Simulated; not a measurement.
# BaGeSe3 (model cell, started as cubic perovskite with Ge in the octahedra): modes against epitaxial strain, part 2 of 3

Does biaxial strain drive a mode of BaGeSe3 (model cell, started as cubic perovskite with Ge in the octahedra) soft?

DFT LDA, scalar-relativistic, plane waves, PAW.

So far. Step 3 (Tight relaxation): The forces vanish by symmetry and the pressure is 0.002 GPa, within the tolerances set. The cell now holds 25.31 Å³/atom.

The structure was built from a prototype and need not be the compound's stable phase.

### 4. Modes under strain, biaxial strain 0 %

The zone-centre modes at this strain show which mode softens. No field response is asked, since the mesh shows no gap.

File input.yaml:

```yaml
crystal:
  lattice:
    - [5.0205366935, 0.0, 0.0]
    - [0.0, 5.0205366935, 0.0]
    - [0.0, 0.0, 5.0205366935]
  atoms:
    - { symbol: Ba, position: [0.0, 0.0, 0.0] }
    - { symbol: Ge, position: [0.5, 0.5, 0.5] }
    - { symbol: Se, position: [0.5, 0.5, 0.0] }
    - { symbol: Se, position: [0.5, 0.0, 0.5] }
    - { symbol: Se, position: [0.0, 0.5, 0.5] }
kpoints:
  mp_grid: { grid: [6, 6, 6] }
hamiltonian:
  xc: lda
scf:
  occupations: { method: methfessel_paxton, width: 0.15 }
output:
  eigenvalues: true
phonons:
  method: dfpt
```

Run with:

```sh
$ dft run input.yaml --threads 8 --pin off --max-ram 14336MiB --backend cpu --events-out ev --progress --plain --runs-dir out
```

Numbers of over 12 decimals in the logs are rounded to 6 here.

The log of the run:

```text
zone centre: on kpoints.mp_grid the ground state, and the responses unless they are solved on pairs of k-points, stand on 64 of the mesh's 216 k-points, reduced under 8 symmetry operations, with k and −k counted as one. Each operation leaves every solved displacement unchanged or reverses it
[...]
Crystal: 5 atoms, lattice volume = 126.547 Å³
Basis set: ecut = 420 eV, 2517 PW (Γ), exchange–correlation on 72×72×72 points (8 copies of the dense FFT grid, shifted against one another)
Bands: 44, of which v1, the nominal top of the filled ones, is band 36 counted from 1 (35 counted from 0)
Symmetry: 48 space group operations
k-points: 64 of 216 (irreducible under 8 space group operations)
[...]
SCF iter   1: F=—  HF=-26149.210357 eV  |F-HF|=—  |Δ(HF+E_count)|=         —  Δρ=5.81e-3  dr2=3.45e-2  ethr=1.77e-3  ⟨swp⟩=9.0  Hψ=12316  notcnv=0  defer=3
[...]
SCF iter  11: F=-26149.200999 eV  HF=-26149.200999 eV  |F-HF|=0.00e0  |Δ(HF+E_count)|=  7.28e-12  S|Δr|=    0.00e0  Δρ=3.33e-8  dr2=1.57e-12  ethr=1.00e-12  ⟨swp⟩=11.3  Hψ=15451  notcnv=0
SCF 1 converged in 11 iterations: F = -26149.200999 eV  dr2 = 1.57e-12
[...]
DFPT response loops at Γ: preconditioner auto → Kerker (q_TF=auto, 2.484 Å⁻¹) (partly filled bands, converged f_vac=0.004); β = 1.00, the filter's whole step (`scf.mixing.beta` (0.50) is not read by the response loops under this deck's `scf.mixing.preconditioner`; to damp them name `kerker` or `kerker_dos`, under which they read `scf.mixing.beta`, and type it under 1.00, their step now; both keys bind the ground state too); Broyden in place of MSR1
SCF converged after 11 iterations
[...]
Free energy (F): -26149.200999 eV
[...]
Internal energy: -26149.189130 eV  (E = F + TS)
E sigma→0 (E₀):  -26149.198032 eV
Entropy (-TS):   -0.011869 eV (-2.374 meV/atom)
Fermi energy:    8.780388 eV
[...]
--- Band table (eV; the first three rows and the last of 64) ---
  k-point 0: bands = [... 32 lower, 7.8143, 7.8143, 8.4222, 8.4222, 8.4222, 11.3305, 11.3305, 12.0300, ... 4 higher]
  k-point 1: bands = [... 32 lower, 7.6191, 7.6191, 8.1534, 8.2518, 8.2518, 11.6240, 11.9231, 12.1443, ... 4 higher]
  k-point 2: bands = [... 32 lower, 7.2961, 7.2961, 7.9447, 7.9447, 8.3904, 12.2858, 12.4444, 13.1365, ... 4 higher]
  k-point 63: bands = [... 32 lower, 8.0219, 9.3096, 9.3096, 9.3096, 10.6634, 10.6634, 10.6634, 12.4787, ... 4 higher]
--- Phonons (Γ-DFPT): 4 representative perturbations + reference, on 64 of 216 k-points (Σ response iterations 12) ---
  k mesh reduced under 8 symmetry operations, with k and −k counted as one. Each operation leaves every solved displacement unchanged or reverses it
  ASR residual: 3.198e-5 → 0.000e0 eV/Å²; symmetrization residual: 9.357e-6 eV/Å²
  ASR residual per site (eV/Å²): 1.98e-5 3.20e-5 1.60e-5 1.60e-5 1.60e-5
  Γ frequencies (cm⁻¹): -71.82 -71.82 -71.82 -33.02 -33.02 -33.02 0.00 0.00 0.00 61.63 61.63 61.63 123.64 123.64 123.64
  non-analytic LO–TO correction: not included (Born effective charges unavailable; polar crystals: no LO–TO splitting at Γ)
```

Wall time 86 s (8 threads of Arm Neoverse N1, shared host); peak memory 1.6 GiB; 6 min of CPU time.

Numbers from this step:

```yaml
sum_rule_residual_before_enforcement: 3.20e-5 eV/Å²
point_group: m-3m
highest_optical_mode_at_the_zone_centre_no_lo_to_term: 123.6 cm⁻¹
lowest_optical_zone_centre_mode: -71.82 cm⁻¹
```

Patterns of degenerate modes are one choice out of their space. The modes at Γ (shares of kinetic energy by element, %) (negative means imaginary):

```tsv
mode	frequency (cm⁻¹)	symmetry	Ba %	Ge %	Se %
1	-71.8	T1u	0	49	50
2	-71.8	T1u	0	49	50
3	-71.8	T1u	0	49	50
4	-33.0	T2u	0	0	100
5	-33.0	T2u	0	0	100
6	-33.0	T2u	0	0	100
7	0.0	acoustic	31	16	53
8	0.0	acoustic	31	16	53
9	0.0	acoustic	31	16	53
10	61.6	T1u	69	4	27
11	61.6	T1u	69	4	27
12	61.6	T1u	69	4	27
13	123.6	T1u	0	30	70
14	123.6	T1u	0	30	70
15	123.6	T1u	0	30	70
```

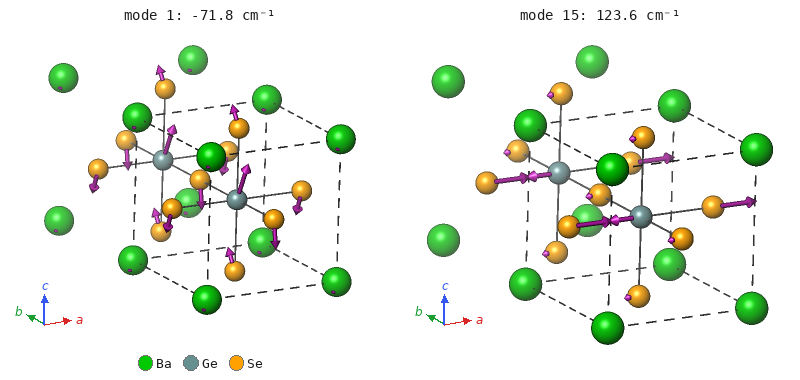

Displacement patterns of modes 1 and 15 at Γ; arrows are exaggerated. 1×2×1 cells are drawn. Some periodic images of atoms are drawn too.

At this strain the lowest optical mode is imaginary, 71.8i cm⁻¹, so the energy falls along it, and the highest optical one lies at 124 cm⁻¹.

### 5. Relaxing under biaxial strain, biaxial strain -3 %

The plane of a and b is compressed by 3 % and clamped, as on a substrate, and the third edge and the atoms relax.

Edit input.yaml of step 4 so:

```diff
@@ -2,4 +2,4 @@
   lattice:
-    - [5.0205366935, 0.0, 0.0]
-    - [0.0, 5.0205366935, 0.0]
+    - [4.8699205927, 0.0, 0.0]
+    - [0.0, 4.8699205927, 0.0]
     - [0.0, 0.0, 5.0205366935]
@@ -18,4 +18,9 @@
 output:
+  forces: true
+  stress: true
   eigenvalues: true
-phonons:
-  method: dfpt
+relax:
+  adjacent_minimum: "off"
+  f_tol: 0.001
+  max_steps: 60
+  cell: { stress_tol: 0.02, fix: [a, b, gamma] }
```

The log of the run:

```text
[...]
Crystal: 5 atoms, lattice volume = 119.068 Å³
Basis set: ecut = 420 eV, 2357 PW (Γ)
Bands: 44, of which v1, the nominal top of the filled ones, is band 36 counted from 1 (35 counted from 0)
Symmetry: 16 space group operations
[...]
k-points: 40 of 216
[...]
--- Relaxed structure (4 steps of the walk, 4 accepted, 1 SCFs on fresh bases) ---
[...]
cell:  # Å, volume = 121.7270 Å³
    - [4.8699205927, 0.0, 0.0]
    - [0.0, 4.8699205927, 0.0]
    - [0.0, 0.0, 5.132669]
  atoms:
    - { symbol: Ba, position: [0, 0, 0.0] }
    - { symbol: Ge, position: [0.500000, 0.500000, 0.5] }
    - { symbol: Se, position: [0.500000, 0.500000, 0.0] }
    - { symbol: Se, position: [0.500000, 0, 0.5] }
    - { symbol: Se, position: [0, 0.500000, 0.5] }
[key lines of the parts left out:]
SCF converged after 8 iterations
Free energy (F): -26149.110073 eV
Fermi energy:    9.328952 eV
P = ⅓ Tr σ = 2.6683 GPa (26.683 kbar)
```

The job ended after 41 s (8 threads; peak memory 0.69 GiB; 2.5 min of CPU time).

Relaxation path:

```tsv
step	energy less that of the first step (eV)	largest force component (eV/Å)	pressure (GPa)	volume (Å³)
1	0.0000	0.0000	4.17	119.07
2	-0.0177	0.0000	3.07	120.97
3	-0.0190	0.0000	2.71	121.66
4	-0.0191	0.0000	2.67	121.73
5*	-0.0195	0.0000	2.67	121.73
```

Relaxation steps marked * repeat the geometry before them on a plane-wave basis chosen anew for their cell, so energy and pressure can jump there.

The run keeps the 16 symmetry operations that it works with, so distortions that break them were not tested.

```tsv
conventional cell, symmetrised	before	after	change
a (Å)	4.870	4.870	-0.0 %
b (Å)	4.870	4.870	-0.0 %
c (Å)	5.021	5.133	+2.2 %
volume (Å³/atom)	23.81	24.35	+2.2 %
```

The relaxed structure:

```xyz
5
Lattice="4.8699 0.0000 0.0000 0.0000 4.8699 0.0000 0.0000 0.0000 5.1327" Properties=species:S:1:pos:R:3 pbc="T T T"
Ba    0.0000    0.0000    0.0000
Ge    2.4350    2.4350    2.5663
Se    2.4350    2.4350    0.0000
Se    2.4350    0.0000    2.5663
Se    0.0000    2.4350    2.5663
```

The clamped plane carries a mean stress of 4.00 GPa, while the normal stress is relaxed to 0.00 GPa.

### 6. Modes under strain, biaxial strain -3 %

The zone-centre modes at this strain show which mode softens. No field response is asked, since the mesh shows no gap.

input.yaml, the sections that differ from step 5:

```yaml
crystal:
  lattice:
    - [4.8699205927, 0.0, 0.0]
    - [0.0, 4.8699205927, 0.0]
    - [0.0, 0.0, 5.132669392]
  atoms:
    - { symbol: Ba, position: [0.0, 0.0, 0.0] }
    - { symbol: Ge, position: [0.5, 0.5, 0.5] }
    - { symbol: Se, position: [0.5, 0.5, 0.0] }
    - { symbol: Se, position: [0.5, 0.0, 0.5] }
    - { symbol: Se, position: [0.0, 0.5, 0.5] }
output:
  eigenvalues: true
phonons:
  method: dfpt
# kpoints, hamiltonian, scf: as in step 5
# relax: removed
```

The log of the run:

```text
[...]
Crystal: 5 atoms, lattice volume = 121.727 Å³
Basis set: ecut = 420 eV, 2381 PW (Γ), exchange–correlation on 72×72×72 points (8 copies of the dense FFT grid, shifted against one another)
Bands: 44, of which v1, the nominal top of the filled ones, is band 36 counted from 1 (35 counted from 0)
Symmetry: 16 space group operations
k-points: 64 of 216 (irreducible under 8 space group operations)
[...]
k-point 1: bands = [... 32 lower, 8.1919, 8.1919, 8.7800, 8.7800, 8.8350, 12.2580, 12.2588, 12.8143, ... 4 higher]
  k-point 2: bands = [... 32 lower, 7.9584, 7.9584, 8.4848, 8.4848, 8.9682, 12.7375, 13.0995, 13.4073, ... 4 higher]
  k-point 63: bands = [... 32 lower, 8.5610, 9.8231, 9.8231, 9.9976, 10.7750, 11.5248, 11.5248, 13.1488, ... 4 higher]
[...]
ASR residual: 2.650e-5 → 0.000e0 eV/Å²; symmetrization residual: 1.255e-5 eV/Å²
  ASR residual per site (eV/Å²): 4.46e-6 1.30e-5 2.65e-5 7.71e-6 7.71e-6
[...]
[key lines of the parts left out:]
SCF converged after 15 iterations
Free energy (F): -26149.110075 eV
Fermi energy:    9.328952 eV
```

Elapsed: 3.1 min, on 8 threads; peak memory 1.5 GiB.

At this strain the lowest optical mode is imaginary, 117.8i cm⁻¹, so the energy falls along it, and the highest optical one lies at 212 cm⁻¹.

### 7. Relaxing under biaxial strain, biaxial strain -2 %

The plane of a and b is compressed by 2 % and clamped, as on a substrate, and the third edge and the atoms relax.

Edit input.yaml of step 6 so:

```diff
@@ -2,5 +2,5 @@
   lattice:
-    - [4.8699205927, 0.0, 0.0]
-    - [0.0, 4.8699205927, 0.0]
-    - [0.0, 0.0, 5.132669392]
+    - [4.9201259597, 0.0, 0.0]
+    - [0.0, 4.9201259597, 0.0]
+    - [0.0, 0.0, 5.0205366935]
   atoms:
@@ -18,4 +18,9 @@
 output:
+  forces: true
+  stress: true
   eigenvalues: true
-phonons:
-  method: dfpt
+relax:
+  adjacent_minimum: "off"
+  f_tol: 0.001
+  max_steps: 60
+  cell: { stress_tol: 0.02, fix: [a, b, gamma] }
```

The log of the run:

```text
[...]
Crystal: 5 atoms, lattice volume = 121.535 Å³
Basis set: ecut = 420 eV, 2389 PW (Γ)
Bands: 44, of which v1, the nominal top of the filled ones, is band 36 counted from 1 (35 counted from 0)
Symmetry: 16 space group operations
[...]
k-points: 40 of 216
[...]
cell:  # Å, volume = 123.2495 Å³
    - [4.9201259597, 0.0, 0.0]
    - [0.0, 4.9201259597, 0.0]
    - [0.0, 0.0, 5.091345]
  atoms:
    - { symbol: Ba, position: [0, 0, 0.0] }
    - { symbol: Ge, position: [0.500000, 0.500000, 0.500000] }
    - { symbol: Se, position: [0.500000, 0.500000, 0.0] }
    - { symbol: Se, position: [0.500000, 0, 0.500000] }
    - { symbol: Se, position: [0, 0.500000, 0.500000] }
[key lines of the parts left out:]
SCF converged after 7 iterations
Free energy (F): -26149.161422 eV
Fermi energy:    9.153057 eV
P = ⅓ Tr σ = 1.7128 GPa (17.128 kbar)
```

Elapsed: 41 s, on 8 threads; peak memory 0.69 GiB.

Step by step:

```tsv
step	energy less that of the first step (eV)	largest force component (eV/Å)	pressure (GPa)	volume (Å³)
1	0.0000	0.0000	2.62	121.54
2	-0.0072	0.0000	1.95	122.77
3	-0.0077	0.0000	1.73	123.22
4	-0.0077	0.0000	1.71	123.25
5*	-0.0079	0.0000	1.71	123.25
```

Relaxation steps marked * repeat the geometry before them on a plane-wave basis chosen anew for their cell, so energy and pressure can jump there.

The run keeps the 16 symmetry operations that it works with, so distortions that break them were not tested.

```tsv
conventional cell, symmetrised	before	after	change
a (Å)	4.920	4.920	+0.0 %
b (Å)	4.920	4.920	+0.0 %
c (Å)	5.021	5.091	+1.4 %
volume (Å³/atom)	24.31	24.65	+1.4 %
```

The clamped plane carries a mean stress of 2.57 GPa, while the normal stress is relaxed to 0.00 GPa.

### 8. Modes under strain, biaxial strain -2 %

The zone-centre modes at this strain show which mode softens. No field response is asked, since the mesh shows no gap.

input.yaml, the sections that differ from step 7:

```yaml
crystal:
  lattice:
    - [4.9201259597, 0.0, 0.0]
    - [0.0, 4.9201259597, 0.0]
    - [0.0, 0.0, 5.0913453266]
  atoms:
    - { symbol: Ba, position: [0.0, 0.0, 0.0] }
    - { symbol: Ge, position: [0.5, 0.5, 0.5] }
    - { symbol: Se, position: [0.5, 0.5, 0.0] }
    - { symbol: Se, position: [0.5, 0.0, 0.5] }
    - { symbol: Se, position: [0.0, 0.5, 0.5] }
output:
  eigenvalues: true
phonons:
  method: dfpt
# kpoints, hamiltonian, scf: as in step 7
# relax: removed
```

The log of the run:

```text
[...]
Crystal: 5 atoms, lattice volume = 123.249 Å³
Basis set: ecut = 420 eV, 2389 PW (Γ), exchange–correlation on 72×72×72 points (8 copies of the dense FFT grid, shifted against one another)
Bands: 44, of which v1, the nominal top of the filled ones, is band 36 counted from 1 (35 counted from 0)
Symmetry: 16 space group operations
k-points: 64 of 216 (irreducible under 8 space group operations)
[...]
k-point 1: bands = [... 32 lower, 8.0005, 8.0005, 8.6078, 8.6078, 8.6099, 12.0455, 12.1545, 12.5903, ... 4 higher]
  k-point 2: bands = [... 32 lower, 7.7357, 7.7357, 8.3086, 8.3086, 8.7798, 12.5908, 12.8809, 13.3295, ... 4 higher]
  k-point 63: bands = [... 32 lower, 8.3855, 9.6628, 9.6628, 9.7713, 10.7509, 11.2369, 11.2369, 12.9886, ... 4 higher]
[...]
ASR residual: 2.006e-5 → 0.000e0 eV/Å²; symmetrization residual: 1.611e-5 eV/Å²
  ASR residual per site (eV/Å²): 1.66e-5 1.29e-5 2.01e-5 2.00e-5 2.00e-5
[...]
[key lines of the parts left out:]
SCF converged after 14 iterations
Free energy (F): -26149.161424 eV
Fermi energy:    9.153057 eV
```

Wall time 2.9 min (8 threads); peak memory 1.6 GiB.

At this strain the lowest optical mode is imaginary, 100.0i cm⁻¹, so the energy falls along it, and the highest optical one lies at 181 cm⁻¹.

### 9. Relaxing under biaxial strain, biaxial strain -1 %

The plane of a and b is compressed by 1 % and clamped, as on a substrate, and the third edge and the atoms relax.

Edit input.yaml of step 8 so:

```diff
@@ -2,5 +2,5 @@
   lattice:
-    - [4.9201259597, 0.0, 0.0]
-    - [0.0, 4.9201259597, 0.0]
-    - [0.0, 0.0, 5.0913453266]
+    - [4.9703313266, 0.0, 0.0]
+    - [0.0, 4.9703313266, 0.0]
+    - [0.0, 0.0, 5.0205366935]
   atoms:
@@ -18,4 +18,13 @@
 output:
+  forces: true
+  stress: true
   eigenvalues: true
-phonons:
-  method: dfpt
+  write_density: true
+  write_potential: true
+  elf: true
+  volumetric_format: npy
+relax:
+  adjacent_minimum: "off"
+  f_tol: 0.001
+  max_steps: 60
+  cell: { stress_tol: 0.02, fix: [a, b, gamma] }
```

The log of the run:

```text
[...]
Crystal: 5 atoms, lattice volume = 124.028 Å³
Basis set: ecut = 420 eV, 2469 PW (Γ)
Bands: 44, of which v1, the nominal top of the filled ones, is band 36 counted from 1 (35 counted from 0)
Symmetry: 16 space group operations
[...]
k-points: 40 of 216
[...]
--- Relaxed structure (3 steps of the walk, 3 accepted, 1 SCFs on fresh bases) ---
[...]
cell:  # Å, volume = 124.8418 Å³
    - [4.9703313266, 0.0, 0.0]
    - [0.0, 4.9703313266, 0.0]
    - [0.0, 0.0, 5.053466]
  atoms:
    - { symbol: Ba, position: [0, 0, 0.0] }
    - { symbol: Ge, position: [0.5, 0.5, 0.500000] }
    - { symbol: Se, position: [0.5, 0.5, 0.0] }
    - { symbol: Se, position: [0.5, 0, 0.500000] }
    - { symbol: Se, position: [0, 0.5, 0.500000] }
[key lines of the parts left out:]
SCF converged after 8 iterations
Free energy (F): -26149.191281 eV
Fermi energy:    8.971620 eV
P = ⅓ Tr σ = 0.8333 GPa (8.333 kbar)
```

The job ended after 31 s (8 threads; peak memory 0.69 GiB; 2.4 min of CPU time).

Relaxation path:

```tsv
step	energy less that of the first step (eV)	largest force component (eV/Å)	pressure (GPa)	volume (Å³)
1	0.0000	0.0000	1.23	124.03
2	-0.0016	0.0000	0.93	124.63
3	-0.0017	0.0000	0.83	124.84
4*	-0.0018	0.0000	0.83	124.84
```

Relaxation steps marked * repeat the geometry before them on a plane-wave basis chosen anew for their cell, so energy and pressure can jump there.

Forces are held to the 16 operations that the run works with; a distortion that breaks them can't arise in this run.

```tsv
conventional cell, symmetrised	before	after	change
a (Å)	4.970	4.970	+0.0 %
b (Å)	4.970	4.970	+0.0 %
c (Å)	5.021	5.053	+0.7 %
volume (Å³/atom)	24.81	24.97	+0.7 %
```

Final coordinates:

```xyz
5
Lattice="4.9703 0.0000 0.0000 0.0000 4.9703 0.0000 0.0000 0.0000 5.0535" Properties=species:S:1:pos:R:3 pbc="T T T"
Ba    0.0000    0.0000    0.0000
Ge    2.4852    2.4852    2.5267
Se    2.4852    2.4852    0.0000
Se    2.4852    0.0000    2.5267
Se    0.0000    2.4852    2.5267
```

The clamped plane carries a mean stress of 1.25 GPa, while the normal stress is relaxed to 0.01 GPa.

### 10. Modes under strain, biaxial strain -1 %

The zone-centre modes at this strain show which mode softens. No field response is asked, since the mesh shows no gap.

input.yaml, the sections that differ from step 9:

```yaml
crystal:
  lattice:
    - [4.9703313266, 0.0, 0.0]
    - [0.0, 4.9703313266, 0.0]
    - [0.0, 0.0, 5.0534658034]
  atoms:
    - { symbol: Ba, position: [0.0, 0.0, 0.0] }
    - { symbol: Ge, position: [0.5, 0.5, 0.5] }
    - { symbol: Se, position: [0.5, 0.5, 0.0] }
    - { symbol: Se, position: [0.5, 0.0, 0.5] }
    - { symbol: Se, position: [0.0, 0.5, 0.5] }
output:
  eigenvalues: true
phonons:
  method: dfpt
# kpoints, hamiltonian, scf: as in step 9
# relax: removed
```

The log of the run:

```text
[...]
Crystal: 5 atoms, lattice volume = 124.842 Å³
Basis set: ecut = 420 eV, 2485 PW (Γ), exchange–correlation on 72×72×72 points (8 copies of the dense FFT grid, shifted against one another)
Bands: 44, of which v1, the nominal top of the filled ones, is band 36 counted from 1 (35 counted from 0)
Symmetry: 16 space group operations
k-points: 64 of 216 (irreducible under 8 space group operations)
[...]
k-point 1: bands = [... 32 lower, 7.8104, 7.8104, 8.3835, 8.4334, 8.4334, 11.8358, 12.0445, 12.3680, ... 4 higher]
  k-point 2: bands = [... 32 lower, 7.5153, 7.5153, 8.1302, 8.1302, 8.5880, 12.4426, 12.6637, 13.2416, ... 4 higher]
  k-point 63: bands = [... 32 lower, 8.2073, 9.4929, 9.4929, 9.5436, 10.7164, 10.9510, 10.9510, 12.7711, ... 4 higher]
[...]
ASR residual: 1.723e-5 → 0.000e0 eV/Å²; symmetrization residual: 1.129e-5 eV/Å²
  ASR residual per site (eV/Å²): 1.02e-5 1.66e-5 1.70e-5 1.72e-5 1.72e-5
[...]
[key lines of the parts left out:]
SCF converged after 13 iterations
Free energy (F): -26149.191283 eV
Fermi energy:    8.971620 eV
```

Elapsed: 2.6 min, on 8 threads; peak memory 1.5 GiB.

Patterns of degenerate modes are one choice out of their space. Modes at Γ, with each element's share of the kinetic energy (negative means imaginary):

```tsv
mode	frequency (cm⁻¹)	symmetry	Ba %	Ge %	Se %
1	-84.1	A2u	0	58	41
2	-68.9	Eu	1	44	55
3	-68.9	Eu	1	44	55
4	-29.9	B2u	0	0	100
5	-22.4	Eu	1	2	97
6	-22.4	Eu	1	2	97
7	0.0	acoustic	31	16	53
8	0.0	acoustic	31	16	53
9	0.0	acoustic	31	16	53
10	64.4	A2u	69	4	27
11	65.9	Eu	68	3	29
12	65.9	Eu	68	3	29
13	113.6	A2u	0	21	79
14	151.5	Eu	0	34	66
15	151.5	Eu	0	34	66
```

At this strain the lowest optical mode is imaginary, 84.1i cm⁻¹, so the energy falls along it, and the highest optical one lies at 151 cm⁻¹.

(Continued in part 3 of 3.)

[Logs are printed without paths, hosts, clocks, repeated set-up lines and the standing remarks that a program may print on its own settings, such as how far it seeks lower states.]

[Hosts, paths, dates, database ids (printed as entryN), source tags and the programs' standing remarks are cut or masked in the printed files.]
